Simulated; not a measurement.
# linear Rh chain: one bond drawn out

How fast does the current decay across a gap in a linear Rh chain?

Program: an electronic-structure code. Level of theory: DFT revPBE, plane waves, PAW; relaxation of a chain's period, in the first sound run; inputs show where later runs differ. Results are calculated unless marked as measured.

## (1) Starting point

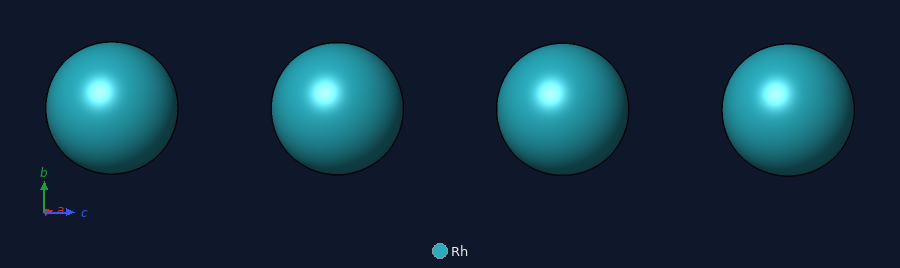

Start, viewed from the side, with the c axis across the page; rhodium blue. 1×1×3 cells are drawn. Some periodic images of atoms are drawn too.

The cell holds 1 atom: 1 Rh. Its edges and angles: a = 7.500 Å, b = 7.500 Å, c = 2.641 Å, α = 90.0°, β = 90.0°, γ = 90.0°. Vacuum lies along a and b. The structure's axis is c.

## (2) Relaxing the period

Band widths follow the bond lengths, so the chain is relaxed first. The atoms and the third cell vector are free; the box across stays fixed as vacuum. Moments are seeded so that a magnetic state can form if it lies lower. A Fermi-Dirac smearing is set since the result may be a metal. The pressure printed is a third of the stress's trace over the whole box, vacuum included; only the stress along the axis is relaxed.

The input, input.yaml:

```yaml
crystal:
  lattice:
    - [7.5, 0.0, 0.0]
    - [0.0, 7.5, 0.0]
    - [0.0, 0.0, 2.6412]
  atoms:
    - { symbol: Rh, position: [0.5, 0.5, 0.0], spin: 1.0 }
magnetization:
  spin_polarized: true
kpoints:
  mp_grid: { grid: [1, 1, 31] }
scf:
  occupations: { method: fermi_dirac, width: 0.05 }
hamiltonian:
  xc: revpbe
relax:
  cell: { fix: [a, b, alpha, beta, gamma] }
  max_steps: 60
```

Launch:

```bash
$ dft run input.yaml --threads 4 --pin off --max-ram 8192MiB --backend cpu --events-out ev --progress --plain --runs-dir out
```

Numbers of over 12 decimals in the logs are rounded to 6 here.

The program printed:

```text
Engine: dft, x86_64-unknown-linux-gnu
Pseudopotentials: kind: paw
Pseudopotential: Rh, paw, valence charge 17, recommended cutoff 420 eV (normal), Rh.paw
Functional definition: revPBE
  parameter kappa = 1.245
  parameter beta = 0.066725
  exchange = pbe_x(kappa = kappa, mu = beta*pi^2/3)
  correlation = pbe_c(beta = beta)
Crystal: 1 atoms, lattice volume = 148.567 Å³
Basis set: ecut = 420 eV, 2929 PW (Γ), exchange–correlation on 108×108×36 points (8 copies of the dense FFT grid, shifted against one another)
Bands: 13, of which v1, the nominal top of the filled ones, is band 9 counted from 1 (8 counted from 0)
Symmetry: 16 space group operations
Space group: P4/mmm (ITA 123), of the structure as read, at distance tolerance 5.3e-5 Å
Magnetic group: BNS 123.339 (UNI 999), of the structure as read, at distance tolerance 5.3e-5 Å
k-points: 16 of 31
Non-local potential: Rh, projectors of the file, l = 0: 3, l = 1: 2, l = 2: 2, l = 3: 1
PAW form: soft (Blöchl's): semilocal exchange-correlation on the pseudo side does not see the compensation charge
PAW frozen core: Rh, regenerated for the run's functional, and the local potential with it (the file was generated under x = pbe(κ = 0.804, μ = 0.219515), c = pbe(β = 0.066725))
PAW one-centre angular grid: Rh, 590 points (default); XC on 64 Gauss nodes
Initial density: superposition of atomic densities (neutral atoms: chi_scale 0, normalization atom)
Starting moments: Σ|m| = 1 μB on 1 of 1 site
Initial wavefunctions: pseudopotential atomic-orbital guess
Functional: x = revpbe(κ = 1.245, μ = 0.219515), c = pbe(β = 0.066725)
iter 1 solved again at ethr=7.05e-4 eV; its pass at ethr=3.10e-3 eV (dr2=1.20e-1 eV) is discarded
SCF iter   1: F=—  HF=-6404.653869 eV  |F-HF|=—  |Δ(HF+E_count)|=         —  Δρ=9.51e-3 (↑9.51e-3 ↓7.72e-3)  dr2=1.22e-1  dr2_m=2.08e-2  M=1.145 μB ∫|m|=1.145 μB  β_m=0.30  ethr=7.05e-4  ⟨swp⟩=1.0  Hψ=2788  notcnv=0
Mixer restart at iter 1: flushing history
preconditioner: auto → LDOS  [metal: Δε(μ)=0.023 eV  Ē_g=5.300 eV  σ=0.050 eV  W_gap=0.11  n_scr=20 (ndim 8)  ℏωp=9.1 eV  f_vac=0.687  D(μ)=6.02/eV (n_scr^D=54)]
spin=Collinear: LDOS preconditioning applied to the charge; magnetization (m = ρ↑ − ρ↓) channel mixes plain (no charge-response kernel on spin).
SCF iter   2: F=—  HF=-6404.789696 eV  |F-HF|=—  |Δ(HF+E_count)|=         —  Δρ=1.56e-2 (↑1.40e-2 ↓1.56e-2)  dr2=4.29e-2  dr2_m=2.89e-1  M=1.830 μB ∫|m|=1.830 μB  β_m=0.30  ethr=7.05e-4  ⟨swp⟩=2.0  Hψ=533  notcnv=0
Mixer restart at iter 2: flushing history
SCF iter   3: F=—  HF=-6404.775533 eV  |F-HF|=—  |Δ(HF+E_count)|=   1.42e-2  Δρ=1.16e-2 (↑1.06e-2 ↓1.16e-2)  dr2=2.07e-2  dr2_m=1.63e-1  M=1.876 μB ∫|m|=1.876 μB  β_m=0.65  ethr=2.53e-4  ⟨swp⟩=2.0  Hψ=523  notcnv=0
SCF iter   4: F=—  HF=-6404.775775 eV  |F-HF|=—  |Δ(HF+E_count)|=   2.42e-4  Δρ=1.03e-3 (↑9.20e-4 ↓1.03e-3)  dr2=6.36e-4  dr2_m=1.13e-3  M=1.966 μB ∫|m|=1.966 μB  β_m=0.70  ethr=1.22e-4  ⟨swp⟩=2.4  Hψ=767  notcnv=0
SCF iter   5: F=—  HF=-6404.776517 eV  |F-HF|=—  |Δ(HF+E_count)|=   7.42e-4  Δρ=4.92e-4 (↑2.99e-4 ↓4.92e-4)  dr2=3.69e-4  dr2_m=1.61e-4  M=1.967 μB ∫|m|=1.967 μB  β_m=0.85  ethr=3.74e-6  ⟨swp⟩=2.1  Hψ=768  notcnv=0
SCF iter   6: F=—  HF=-6404.776953 eV  |F-HF|=—  |Δ(HF+E_count)|=   4.36e-4  Δρ=2.31e-4 (↑8.80e-5 ↓2.31e-4)  dr2=4.58e-5  dr2_m=1.78e-5  M=1.972 μB ∫|m|=1.972 μB  β_m=0.81  ethr=2.17e-6  ⟨swp⟩=2.2  Hψ=720  notcnv=0
SCF iter   7: F=—  HF=-6404.776972 eV  |F-HF|=—  |Δ(HF+E_count)|=   1.90e-5  Δρ=2.30e-4 (↑2.39e-5 ↓2.30e-4)  dr2=1.35e-5  dr2_m=2.02e-5  M=1.972 μB ∫|m|=1.973 μB  β_m=0.90  ethr=2.69e-7  ⟨swp⟩=2.0  Hψ=779  notcnv=0
SCF iter   8: F=—  HF=-6404.777006 eV  |F-HF|=—  |Δ(HF+E_count)|=   3.47e-5  Δρ=2.71e-4 (↑1.56e-5 ↓2.71e-4)  dr2=1.54e-5  dr2_m=2.76e-5  M=1.972 μB ∫|m|=1.973 μB  β_m=0.95  ethr=7.93e-8  ⟨swp⟩=2.0  Hψ=779  notcnv=0
SCF iter   9: F=-6404.777097 eV  HF=-6404.777072 eV  |F-HF|=2.52e-5  |Δ(HF+E_count)|=   6.59e-5  Δρ=3.54e-4 (↑1.98e-5 ↓3.54e-4)  dr2=2.67e-5  dr2_m=4.70e-5  M=1.972 μB ∫|m|=1.972 μB  β_m=0.95  ethr=7.93e-8  ⟨swp⟩=2.1  Hψ=795  notcnv=0
SCF iter  10: F=-6404.777312 eV  HF=-6404.777257 eV  |F-HF|=5.46e-5  |Δ(HF+E_count)|=   1.85e-4  Δρ=5.18e-4 (↑2.70e-5 ↓5.18e-4)  dr2=5.64e-5  dr2_m=1.00e-4  M=1.972 μB ∫|m|=1.973 μB  β_m=0.96  ethr=7.93e-8  ⟨swp⟩=2.0  Hψ=768  notcnv=0
SCF iter  11: F=-6404.777978 eV  HF=-6404.777836 eV  |F-HF|=1.42e-4  |Δ(HF+E_count)|=   5.79e-4  Δρ=8.41e-4 (↑4.37e-5 ↓8.41e-4)  dr2=1.50e-4  dr2_m=2.65e-4  M=1.972 μB ∫|m|=1.973 μB  β_m=0.97  ethr=7.93e-8  ⟨swp⟩=3.4  Hψ=997  notcnv=0
SCF iter  12: F=-6404.780158 eV  HF=-6404.779764 eV  |F-HF|=3.94e-4  |Δ(HF+E_count)|=   1.93e-3  Δρ=1.40e-3 (↑7.75e-5 ↓1.40e-3)  dr2=4.29e-4  dr2_m=7.42e-4  M=1.973 μB ∫|m|=1.973 μB  β_m=0.83  ethr=7.93e-8  ⟨swp⟩=3.0  Hψ=1105  notcnv=0
SCF iter  13: F=-6404.785427 eV  HF=-6404.785100 eV  |F-HF|=3.27e-4  |Δ(HF+E_count)|=   5.34e-3  Δρ=1.21e-3 (↑1.85e-4 ↓1.21e-3)  dr2=4.55e-4  dr2_m=6.38e-4  M=1.975 μB ∫|m|=1.976 μB  β_m=1.00  ethr=7.93e-8  ⟨swp⟩=3.2  Hψ=1144  notcnv=0
SCF iter  14: F=-6404.783684 eV  HF=-6404.778097 eV  |F-HF|=5.59e-3  |Δ(HF+E_count)|=   7.00e-3  Δρ=6.04e-3 (↑3.15e-4 ↓6.04e-3)  dr2=1.20e-2  dr2_m=1.14e-2  M=1.992 μB ∫|m|=1.994 μB  β_m=1.00  ethr=7.93e-8  ⟨swp⟩=4.1  Hψ=1328  notcnv=0  recentre
SCF iter  15: F=-6404.786159 eV  HF=-6404.785908 eV  |F-HF|=2.50e-4  |Δ(HF+E_count)|=   7.81e-3  Δρ=1.61e-3 (↑2.40e-4 ↓1.61e-3)  dr2=1.35e-3  dr2_m=7.02e-4  M=1.982 μB ∫|m|=1.983 μB  β_m=0.86  ethr=7.93e-8  ⟨swp⟩=3.2  Hψ=1187  notcnv=0
SCF iter  16: F=-6404.785909 eV  HF=-6404.785184 eV  |F-HF|=7.25e-4  |Δ(HF+E_count)|=   7.24e-4  Δρ=2.32e-3 (↑2.21e-4 ↓2.32e-3)  dr2=2.31e-3  dr2_m=1.56e-3  M=1.984 μB ∫|m|=1.985 μB  β_m=0.65  ethr=7.93e-8  ⟨swp⟩=2.2  Hψ=719  notcnv=0
SCF iter  17: F=-6404.786147 eV  HF=-6404.785698 eV  |F-HF|=4.50e-4  |Δ(HF+E_count)|=   5.13e-4  Δρ=1.79e-3 (↑1.58e-4 ↓1.79e-3)  dr2=1.40e-3  dr2_m=9.38e-4  M=1.983 μB ∫|m|=1.985 μB  β_m=0.09  ethr=7.93e-8  ⟨swp⟩=2.0  Hψ=810  notcnv=0
SCF iter  18: F=-6404.786286 eV  HF=-6404.785920 eV  |F-HF|=3.66e-4  |Δ(HF+E_count)|=   2.22e-4  Δρ=1.45e-3 (↑3.90e-5 ↓1.45e-3)  dr2=7.31e-4  dr2_m=7.05e-4  M=1.984 μB ∫|m|=1.986 μB  β_m=0.73  ethr=7.93e-8  ⟨swp⟩=2.8  Hψ=914  notcnv=0
SCF iter  19: F=-6404.786302 eV  HF=-6404.785953 eV  |F-HF|=3.49e-4  |Δ(HF+E_count)|=   3.30e-5  Δρ=1.41e-3 (↑3.16e-5 ↓1.41e-3)  dr2=7.03e-4  dr2_m=6.77e-4  M=1.985 μB ∫|m|=1.986 μB  β_m=0.30  ethr=7.93e-8  ⟨swp⟩=2.2  Hψ=719  notcnv=0
[...]
SCF iter  11: F=-6405.169898 eV  HF=-6405.169898 eV  |F-HF|=3.46e-11  |Δ(HF+E_count)|=  3.78e-10  Δρ=3.77e-7 (↑3.51e-8 ↓3.77e-7)  dr2=8.01e-11  dr2_m=4.29e-11  M=0.353 μB ∫|m|=0.353 μB  ethr=1.00e-12  ⟨swp⟩=1.0  Hψ=1247  notcnv=0
SCF 3 converged in 11 iterations: F = -6405.169898 eV  dr2 = 8.01e-11
relax step   3: F+E_penalty+E_count = -6405.16989769 eV  Δ(F+E_penalty+E_count) = -2.176e-1 eV  max|allowed force component| = 0.000e0 eV/Å  Δτ_max = 0.0000 Å  P = -1.372 GPa  Ω = 134.082 Å³  energy of the carried Pulay correction = +1.092e-3 eV  fix = [a, b, alpha, beta, gamma]  reactions: a -0.142, b -0.142 GPa  (11 SCF iters, dr2 threshold 1.00e-7 eV, accepted)
[...]
relax step   4: F+E_penalty+E_count = -6405.26411917 eV  Δ(F+E_penalty+E_count) = -9.422e-2 eV  max|allowed force component| = 0.000e0 eV/Å  Δτ_max = 0.0000 Å  P = -0.044 GPa  Ω = 126.840 Å³  energy of the carried Pulay correction = +1.671e-3 eV  fix = [a, b, alpha, beta, gamma]  reactions: a -0.146, b -0.146 GPa  (10 SCF iters, dr2 threshold 1.00e-7 eV, accepted)
[...]
relax step   5: F+E_penalty+E_count = -6405.26418691 eV  Δ(F+E_penalty+E_count) = -6.774e-5 eV  max|allowed force component| = 0.000e0 eV/Å  Δτ_max = 0.0000 Å  P = -0.116 GPa  Ω = 127.129 Å³  energy of the carried Pulay correction = +1.647e-3 eV  fix = [a, b, alpha, beta, gamma]  reactions: a -0.146, b -0.146 GPa  (7 SCF iters, dr2 threshold 6.35e-8 eV, accepted)
[...]
relax step   6: F+E_penalty+E_count = -6405.26420694 eV  Δ(F+E_penalty+E_count) = -2.004e-5 eV  max|allowed force component| = 0.000e0 eV/Å  Δτ_max = 0.0000 Å  P = -0.098 GPa  Ω = 127.052 Å³  energy of the carried Pulay correction = +1.653e-3 eV  fix = [a, b, alpha, beta, gamma]  reactions: a -0.146, b -0.146 GPa  (6 SCF iters, dr2 threshold 8.21e-9 eV, accepted)
Basis set: ecut = 420 eV, 2479 PW (Γ), exchange–correlation on 108×108×32 points (8 copies of the dense FFT grid, shifted against one another)
Initial wavefunctions: pseudopotential atomic-orbital guess (no wavefunctions were taken with the density)
iter 1 solved again at ethr=5.60e-7 eV; its pass at ethr=3.10e-3 eV (dr2=9.52e-5 eV) is discarded
SCF iter   1: F=—  HF=-6405.260838 eV  |F-HF|=—  |Δ(HF+E_count)|=         —  Δρ=2.24e-4 (↑2.01e-4 ↓2.24e-4)  dr2=4.25e-5  dr2_m=9.87e-7  M=0.354 μB ∫|m|=0.354 μB  β_m=0.65  ethr=5.60e-7  ⟨swp⟩=2.8  Hψ=3360  notcnv=0
preconditioner: auto → LDOS  [metal: Δε(μ)=0.054 eV  Ē_g=6.678 eV  σ=0.050 eV  W_gap=0.25  n_scr=8 (ndim 8)  ℏωp=9.9 eV  f_vac=0.704  D(μ)=3.36/eV (n_scr^D=20)]
spin=Collinear: LDOS preconditioning applied to the charge; magnetization (m = ρ↑ − ρ↓) channel mixes plain (no charge-response kernel on spin).
SCF iter   2: F=—  HF=-6405.260848 eV  |F-HF|=—  |Δ(HF+E_count)|=   9.58e-6  Δρ=7.14e-5 (↑6.48e-5 ↓7.14e-5)  dr2=2.33e-6  dr2_m=2.17e-6  M=0.356 μB ∫|m|=0.356 μB  β_m=0.48  ethr=2.50e-7  ⟨swp⟩=2.9  Hψ=748  notcnv=0
SCF iter   3: F=—  HF=-6405.260852 eV  |F-HF|=—  |Δ(HF+E_count)|=   3.78e-6  Δρ=4.85e-5 (↑4.15e-5 ↓4.85e-5)  dr2=8.97e-7  dr2_m=1.27e-6  M=0.356 μB ∫|m|=0.356 μB  β_m=0.74  ethr=1.37e-8  ⟨swp⟩=2.0  Hψ=609  notcnv=0
SCF iter   4: F=—  HF=-6405.260855 eV  |F-HF|=—  |Δ(HF+E_count)|=   3.00e-6  Δρ=1.88e-5 (↑7.34e-6 ↓1.88e-5)  dr2=1.46e-7  dr2_m=1.56e-7  M=0.357 μB ∫|m|=0.357 μB  β_m=0.82  ethr=5.28e-9  ⟨swp⟩=2.0  Hψ=663  notcnv=0
SCF iter   5: F=—  HF=-6405.260855 eV  |F-HF|=—  |Δ(HF+E_count)|=   8.86e-8  Δρ=6.09e-6 (↑4.52e-6 ↓6.09e-6)  dr2=1.85e-8  dr2_m=2.21e-8  M=0.357 μB ∫|m|=0.357 μB  β_m=0.86  ethr=8.60e-10  ⟨swp⟩=2.1  Hψ=642  notcnv=0
SCF iter   6: F=—  HF=-6405.260855 eV  |F-HF|=—  |Δ(HF+E_count)|=   3.99e-8  Δρ=1.22e-6 (↑1.16e-6 ↓1.22e-6)  dr2=3.70e-9  dr2_m=2.98e-10  M=0.357 μB ∫|m|=0.358 μB  β_m=0.76  ethr=1.09e-10  ⟨swp⟩=2.0  Hψ=692  notcnv=0
SCF iter   7: F=—  HF=-6405.260855 eV  |F-HF|=—  |Δ(HF+E_count)|=  5.87e-10  Δρ=8.26e-7 (↑3.62e-7 ↓8.26e-7)  dr2=7.53e-10  dr2_m=1.57e-10  M=0.358 μB ∫|m|=0.358 μB  β_m=0.73  ethr=2.18e-11  ⟨swp⟩=1.4  Hψ=429  notcnv=0
SCF iter   8: F=—  HF=-6405.260855 eV  |F-HF|=—  |Δ(HF+E_count)|=   2.69e-7  Δρ=1.11e-7 (↑1.03e-7 ↓1.11e-7)  dr2=1.11e-11  dr2_m=3.12e-12  M=0.358 μB ∫|m|=0.358 μB  β_m=0.79  ethr=4.43e-12  ⟨swp⟩=2.0  Hψ=661  notcnv=0
SCF iter   9: F=—  HF=-6405.260855 eV  |F-HF|=—  |Δ(HF+E_count)|=  9.09e-13  Δρ=5.39e-8 (↑4.00e-8 ↓5.39e-8)  dr2=3.19e-12  dr2_m=3.42e-13  M=0.358 μB ∫|m|=0.358 μB  β_m=0.89  ethr=1.00e-12  ⟨swp⟩=1.4  Hψ=429  notcnv=0
SCF iter  10: F=-6405.260855 eV  HF=-6405.260855 eV  |F-HF|=5.46e-12  |Δ(HF+E_count)|=  9.09e-13  Δρ=1.20e-8 (↑4.94e-9 ↓1.20e-8)  dr2=1.26e-13  dr2_m=4.61e-14  M=0.358 μB ∫|m|=0.358 μB  ethr=1.00e-12  ⟨swp⟩=3.9  Hψ=1619  notcnv=0
SCF 7 converged in 10 iterations: F = -6405.260855 eV  dr2 = 1.26e-13
relax step   7: F+E_penalty+E_count = -6405.26085460 eV  Δ(F+E_penalty+E_count) = +3.352e-3 eV  max|allowed force component| = 0.000e0 eV/Å  Δτ_max = 0.0000 Å  P = -0.097 GPa  Ω = 127.052 Å³  fix = [a, b, alpha, beta, gamma]  reactions: a -0.146, b -0.146 GPa  stress off target by 3.63e-4 GPa on what of the cell is left free  SCF on the basis re-selected at this cell (its energy is not comparable with the rows above)  (10 SCF iters)
basis re-selected at this cell: Δ(F+E_penalty+E_count) = +3.352e-3 eV, ΔP = +0.000 GPa vs the last step (what re-selecting the basis moved, of the pressure what is left beyond the Pulay correction that the steps carried, after the strain that the cell walked since its last selection, with what the two solves' SCF thresholds leave and, on support functions, any second-order correction that the steps lacked; it is no measure of the basis error at this ecutwfc). The dense FFT grid was sized anew with the basis: this SCF ran on 54×54×16 points, the steps before it on 54×54×18, so part of this shift can come from that change (see relax.cell in the input reference). [rest of the remark cut]
SCF converged after 10 iterations
Magnetization: 0.3575 μB (8.6788 up, 8.3212 down)
Absolute magnetization: 0.3576 μB (∫|ρ↑−ρ↓|, with the PAW one-centre terms)
Spin contamination: 0.0012 ħ² per cell (⟨S²⟩ above its minimum at these occupations)
Per-site moments (μB) at R_I (Å): [(0.263177, 0.931716)]
Free energy (F): -6405.260855 eV
Harris-Foulkes:  -6405.260855 eV  (|F-HF|=5.46e-12)
Internal energy: -6405.234863 eV  (E = F + TS)
E sigma→0 (E₀):  -6405.247859 eV
Entropy (-TS):   -0.025992 eV (-25.992 meV/atom)
Fermi energy:    -2.217261 eV
--- Per-component energies (eV) ---
  E_band       = -483.319976
  E_kinetic    = 573.350467
  E_local      = -5347.637796  (includes V_loc(G=0)·N_el)
  E_nonlocal   = 360.035548
  E_hartree    = 2239.701588
  E_xc         = -218.764007
  E_vxc        = -273.566878  (∫ρ·V_xc dr)
  E_paw        = -3594.807652  (= ΣΔE_a)
  E_vpaw       = -274.905391  (= ΣTr[D̂ρ^β])
  E_aug_tail   = 0.000926  (compensation charges beyond the density's cutoff)
  E_ewald      = -417.039074
  E_core_change = -0.074863  (= ΣΔE_core)
  E_smearing   = -0.025992  (= −TS)
  E_closure    = -0.000000  (closes the sum)
  Σ components = -6405.260855   (vs F -6405.260855, Δ=0.00e0)
--- Forces (eV/Å), atoms counted from 1 ---
  atom   1  Rh    -0.00000000     0.00000000     0.00000000
  max |Σ_I F_I| component: 2.52e-29 eV/Å
--- Stress (GPa, compression-positive) ---
       -0.146054       0.000000       0.000000
        0.000000      -0.146054       0.000000
        0.000000       0.000000      -0.000363
  P = ⅓ Tr σ = -0.0975 GPa (-0.975 kbar)
--- Relaxed structure (6 steps of the walk, 6 accepted, 1 SCFs on fresh bases) ---
  F+E_penalty+E_count = -6405.26085460 eV   max|allowed force component| = 0.000e0 eV/Å   (the final SCF, on the basis selected at the relaxed cell)
  cell:  # Å, volume = 127.0522 Å³
    - [7.5, 0.0, 0.0]
    - [0.0, 7.5, 0.0]
    - [0.0, 0.0, 2.258705]
  atoms:
    - { symbol: Rh, position: [0.5, 0.5, 0.0] }
```

It took 6.2 s on 4 threads of AMD EPYC 9R45, shared host; peak memory 0.49 GiB; 19 s of CPU time.

The steps of the relaxation:

```tsv
step	energy less that of the first step (eV)	largest force component (eV/Å)	pressure (GPa)	volume (Å³)
1	0.0000	0.0000	-1.22	148.57
2	-0.1658	0.0000	-1.85	141.32
3	-0.3834	0.0000	-1.37	134.08
4	-0.4776	0.0000	-0.04	126.84
5	-0.4777	0.0000	-0.12	127.13
6	-0.4777	0.0000	-0.10	127.05
7*	-0.4743	0.0000	-0.10	127.05
```

Relaxation steps marked * repeat the geometry before them on a plane-wave basis chosen anew for their cell, so energy and pressure can jump there.

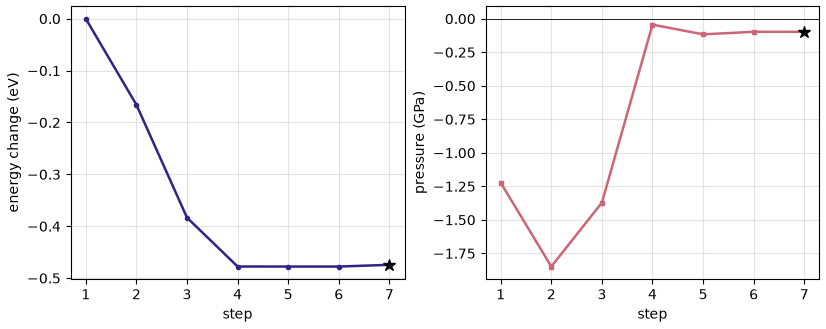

Energy and pressure along the relaxation. Stars mark steps on a basis chosen anew.

```tsv
cell as run	before	after	change
c (Å)	2.641	2.259	-14.5 %
```

Final coordinates:

```cif
data_structure
_symmetry_space_group_name_H-M 'P 1'
_symmetry_Int_Tables_number 1
_cell_length_a 7.5000
_cell_length_b 7.5000
_cell_length_c 2.2587
_cell_angle_alpha 90.000
_cell_angle_beta 90.000
_cell_angle_gamma 90.000
_cell_volume 127.05
loop_
_atom_site_label
_atom_site_type_symbol
_atom_site_fract_x
_atom_site_fract_y
_atom_site_fract_z
_atom_site_occupancy
Rh1 Rh 0.50000 0.50000 0.00000 1
```

Numbers from this step:

* energy at zero smearing: -6405.2479 eV
* total moment: 0.3575 μB
* absolute moment: 0.3576 μB
* cell length along the wire: 2.259 Å

Site moment by atom:

```tsv
atom	site moment (μB)
Rh1	0.263
```

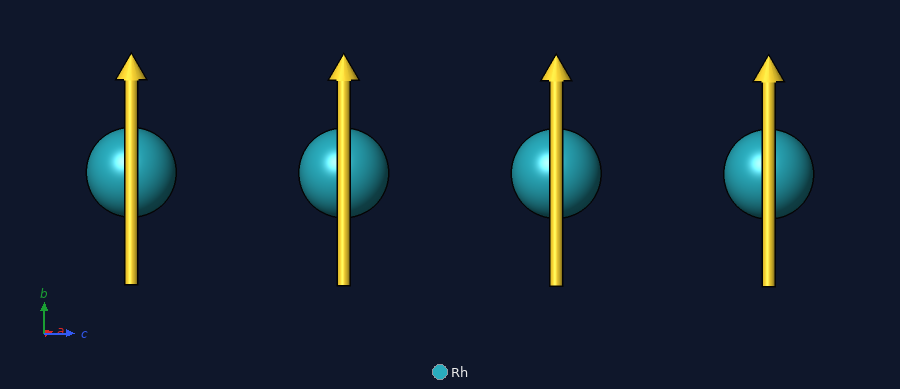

Site moment as arrows, the longest 0.263 μB. Up and down stand for the sign. Arrows give size and sign along the axis of quantisation, drawn up and down the page. 1×1×3 cells are drawn. Some periodic images of atoms are drawn too.

The cell's length comes to 2.259 Å with an absolute moment of 0.36 μB a cell. That is -14 % against the start, more than a small adjustment.

[end of part 1 of 5]

[Logs are printed without paths, hosts, clocks, repeated set-up lines and the standing remarks that a program may print on its own settings, such as how far it seeks lower states.]

[Hosts, paths, dates, database ids (printed as entryN), source tags and the programs' standing remarks are cut or masked in the printed files.]
